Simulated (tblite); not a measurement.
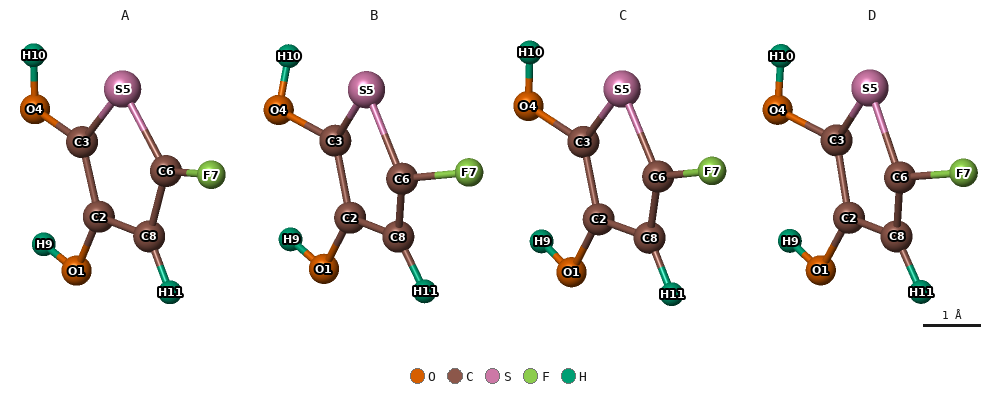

4 geometries from one relaxation of C$_{4}$H$_{3}$FO$_{2}$S (charge −1, multiplicity 2), in shuffled order. The picture is a ball-and-stick view, seen from a free direction.

All numbers below come from GFN2-xTB geometry optimisation, gas phase in tblite 0.8.0. 

> Put them in the order of the run, from the start to the converged end.

A, C, D, B. They are steps 0, 7, 16, 47, at +0.596 eV, +0.191 eV, +0.015 eV relative to the last. C6 moves most after the best rigid fit: 0.33 Å. Largest moves by element: C 0.33 Å, H 0.25 Å, F 0.21 Å, S 0.14 Å, O 0.11 Å. Some distances before and after: S5–C6 1.736 → 1.819 Å, C2–C8 1.442 → 1.384 Å, C6–F7 1.345 → 1.401 Å, O1–C2 1.346 → 1.395 Å. Bond angles that change, for instance: S5–C6–F7 125.1° → 115.0°, O1–C2–C3 128.8° → 121.5°, O1–C2–C8 119.7° → 124.5°. Groups turn about C3–O4 by about 25°. The energy falls by 0.596 eV in 47 geometry steps. Cost: 0.22 s on 1 thread of Arm Neoverse V2, with other jobs on the host.
